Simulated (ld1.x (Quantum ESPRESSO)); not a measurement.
# Vanadium: generating and testing a PAW potential

Do these settings give a usable potential? It is generated, then checked for transferability, scattering, ghosts and hardness.

Method: ld1.x (Quantum ESPRESSO) 7.5, PBE, scalar-relativistic.

## Step 1: Starting point

The settings as typed:

- element: vanadium (V, Z = 23)
- type: PAW
- frozen core: [Ne]
- valence charge: 13
- reference configuration: 3s2 3p6 3d3 4s1 4p1
- partial waves: 3s (bound): rcut 1.50, rcutus 1.90 bohr; 4s (bound): rcut 1.50, rcutus 1.90 bohr; 3p (bound): rcut 1.45, rcutus 1.70 bohr; 4p (bound): rcut 1.45, rcutus 1.70 bohr; 3d (bound): rcut 1.25, rcutus 1.55 bohr; 3d channel at 0.15 Ry: rcut 1.25, rcutus 1.55 bohr
- local potential: all-electron potential smoothed inside 1.85 bohr (lloc = -1)
- core correction: a·sin(br)/r model core inside 0.70 bohr
- augmentation charge: BESSEL, radius 1.20 bohr

An earlier all-electron run gives the scale for the radii.

All-electron outer shells of the reference configuration (PBE, scalar-relativistic, ld1.x):

```tsv
shell	level (eV)	outermost node (bohr)	outermost maximum (bohr)
2s	-604.01	0.09	0.26
2p	-504.53	–	0.21
3s	-71.66	0.38	0.82
3p	-45.46	0.35	0.84
3d	-6.50	–	0.90
4s	-5.53	1.17	2.72
4p	-2.10	1.30	3.54
```

## Step 2: Generating the potential

Input file V.in:

```
 &input
   title='V', zed=23., rel=1, dft='PBE', iswitch=3,
   config='[Ar] 3d3 4s1 4p1',
   nld=3, rlderiv=2.05, eminld=-7.0, emaxld=5.0, deld=0.02
 /
 &inputp
   pseudotype=3, lpaw=.true., tm=.true., lloc=-1, rcloc=1.85,
   nlcc=.true., rcore=0.70,
   which_augfun='BESSEL', rmatch_augfun=1.20,
   file_pseudopw='V.UPF', file_wfcaegen='ae.wfc', file_wfcncgen='nc.wfc', file_beta='beta', file_chi='chi', file_wfcusgen='us.wfc'
 /
6
3S  1  0   2.00   0.00  1.50  1.90  0.0
4S  2  0   1.00   0.00  1.50  1.90  0.0
3P  2  1   6.00   0.00  1.45  1.70  0.0
4P  3  1   1.00   0.00  1.45  1.70  0.0
3D  3  2   3.00   0.00  1.25  1.55  0.0
3D  3  2   0.00   0.15  1.25  1.55  0.0
 &test
   configts(1)='3s2 3p6 3d3 4s1 4p1'
 /
```

Run with:

```sh
$ ld1.x < V.in > V.out
```

Output in V.out (without the banner and most projector matrices):

```text
     Program LD1 v.7.5
     --------------------------- All-electron run ----------------------------

     V
     scalar relativistic calculation

     atomic number is 23.00
     dft =PBE   lsd =0 sic =0 latt =0  beta=0.20 tr2=1.0E-14
     Exchange-correlation= PBE
                           (   1   4   3   4   0   0   0)
     mesh =1181 r(mesh) = 100.93793 a.u. xmin = -7.00 dx = 0.01250
     1 Ry =  13.60569312 eV, c = 137.03599908

     n l     nl                  e(Ry)          e(Ha)          e(eV)
     1 0     1S 1( 2.00)      -394.4018      -197.2009     -5366.1101
     2 0     2S 1( 2.00)       -44.3936       -22.1968      -604.0057
     2 1     2P 1( 6.00)       -37.0821       -18.5411      -504.5278
     3 0     3S 1( 2.00)        -5.2667        -2.6333       -71.6565
     3 1     3P 1( 6.00)        -3.3415        -1.6708       -45.4637
     3 2     3D 1( 3.00)        -0.4776        -0.2388        -6.4981
     4 0     4S 1( 1.00)        -0.4066        -0.2033        -5.5324
     4 1     4P 1( 1.00)        -0.1542        -0.0771        -2.0982

     final scf error:  1.1E-15 reached in  27 iterations

     Etot =   -1897.766799 Ry,    -948.883399 Ha,  -25820.432679 eV

     Ekin =    1915.352764 Ry,     957.676382 Ha,   26059.701928 eV
     Encl =   -4514.742797 Ry,   -2257.371399 Ha,  -61426.205027 eV
     Eh   =     791.763939 Ry,     395.881970 Ha,   10772.497180 eV
     Exc  =     -90.140704 Ry,     -45.070352 Ha,   -1226.426761 eV

     normalization and overlap integrals

     s(1S/1S) =  1.000000  <r> =   0.0664  <r2> =    0.0059  r(max) =   0.0435
     s(2S/2S) =  1.000000  <r> =   0.3082  <r2> =    0.1123  r(max) =   0.2565
     s(2P/2P) =  1.000000  <r> =   0.2741  <r2> =    0.0926  r(max) =   0.2074
     s(3S/3S) =  1.000000  <r> =   0.9486  <r2> =    1.0382  r(max) =   0.8204
     s(3P/3P) =  1.000000  <r> =   1.0163  <r2> =    1.2176  r(max) =   0.8411
     s(3D/3D) =  1.000000  <r> =   1.4177  <r2> =    2.6983  r(max) =   0.8954
     s(4S/4S) =  1.000000  <r> =   3.2760  <r2> =   12.3824  r(max) =   2.7237
     s(4P/4P) =  1.000000  <r> =   4.4792  <r2> =   23.6253  r(max) =   3.5413

     ------------------------ End of All-electron run ------------------------

     --------------------- Generating PAW atomic setup --------------------

      Generating local potential from pseudized AE potential:
      Matching radius rcloc =   1.8500

      Local pseudo, rcloc= 1.849 Estimated cut-off energy=     7.18 Ry

      Computing core charge for nlcc:

       r > 0.71 : true rho core
       r < 0.71 : rho core = a sin(br)/r    a=   2.89  b=   3.97

      Integrated core pseudo-charge :   0.61
      Wfc-us  3S rcutus= 1.896  Estimated cut-off energy=    15.75 Ry
      Wfc-us  4S rcutus= 1.896  Estimated cut-off energy=    32.57 Ry
      Wfc-us  3P rcutus= 1.715  Estimated cut-off energy=    28.76 Ry
      Wfc-us  4P rcutus= 1.715  Estimated cut-off energy=    54.09 Ry
      Wfc-us  3D rcutus= 1.552  Estimated cut-off energy=    47.59 Ry
      Wfc-us  3D rcutus= 1.552  Estimated cut-off energy=    51.46 Ry

     Required augmentation: BESSEL   radius:    1.200000
     Suggested rho cutoff for augmentation:  67.96 Ry

     Estimated PAW energy = -213.170953 Ryd

     The PAW screened D coefficients
    -1.69066     1.35732     0.00000     0.00000     0.00000     0.00000
     1.35732     0.58716     0.00000     0.00000     0.00000     0.00000
     0.00000     0.00000    -2.71991    -0.38083     0.00000     0.00000
     0.00000     0.00000    -0.38083    -0.40772     0.00000     0.00000
     0.00000     0.00000     0.00000     0.00000    -1.63650    -1.01064
     0.00000     0.00000     0.00000     0.00000    -1.01064    -0.61816

     The PAW descreened D coefficients (US)
     0.69862    -1.11233     0.00000     0.00000     0.00000     0.00000
    -1.11233    -1.85570     0.00000     0.00000     0.00000     0.00000
     0.00000     0.00000     0.46985    -0.97637     0.00000     0.00000
     0.00000     0.00000    -0.97637    -0.98538     0.00000     0.00000
     0.00000     0.00000     0.00000     0.00000     0.63856     0.53990
     0.00000     0.00000     0.00000     0.00000     0.53990     0.43684

     ------------------- End of pseudopotential generation -------------------

     [... the all-electron block is printed once more ...]


     Computing logarithmic derivative in   2.05603
     Computing logarithmic derivative in   2.05603
     Computing the partial wave expansion
     R is outside the sphere for l=    0 j= 0.00
     R is outside the sphere for l=    0 j= 0.00
     R is outside the sphere for l=    1 j= 0.00
     R is outside the sphere for l=    1 j= 0.00
     R is outside the sphere for l=    2 j= 0.00
     R is outside the sphere for l=    2 j= 0.00

     ---------------------- Testing the pseudopotential ----------------------

     V
     scalar relativistic calculation

     atomic number is 23.00   valence charge is 13.00
     dft = SLA  PW   PBX  PBC   lsd =0 sic =0 latt =0  beta=0.20 tr2=1.0E-14
     mesh =1181 r(mesh) = 100.93793 xmin = -7.00 dx = 0.01250

     n l     nl             e AE (Ry)        e PS (Ry)    De AE-PS (Ry)
     1 0     3S   1( 2.00)       -5.26665       -5.26647       -0.00019
     2 1     3P   1( 6.00)       -3.34152       -3.34136       -0.00016
     3 2     3D   1( 3.00)       -0.47760       -0.47749       -0.00011
     2 0     4S   1( 1.00)       -0.40662       -0.40661       -0.00002
     3 1     4P   1( 1.00)       -0.15422       -0.15421       -0.00000

     eps = 6.8E-15  iter = 10

     Etot =   -1897.766799 Ry,    -948.883399 Ha,  -25820.432679 eV
     Etotps =  -213.170897 Ry,    -106.585448 Ha,   -2900.337801 eV

     Ekin =     166.021903 Ry,      83.010952 Ha,    2258.843068 eV
     Encl =    -404.237631 Ry,    -202.118815 Ha,   -5499.933155 eV
     Ehrt =     115.185729 Ry,      57.592864 Ha,    1567.181678 eV
     Ecxc =     -90.140898 Ry,     -45.070449 Ha,   -1226.429392 eV
     (Ecc =      -0.786912 Ry,      -0.393456 Ha,     -10.706489 eV)

     ---------------------- End of pseudopotential test ----------------------
```

It took 3.8 s on 1 thread of Intel Xeon Platinum 8259CL at 2.50GHz, shared host. This counts the later configuration tests of the new file too.

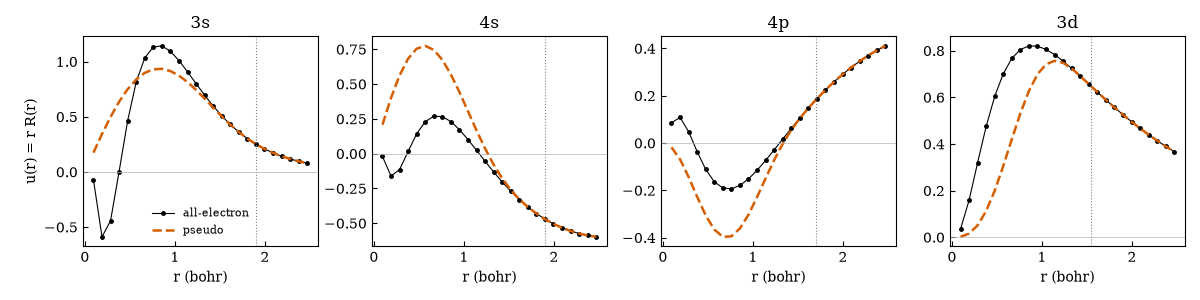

All-electron and pseudo partial waves (3s, 4s, 4p, 3d), with the matching radii dotted. The curves join 26 sampled radii, too few to resolve the innermost nodes.

[end of part 1 of 2]
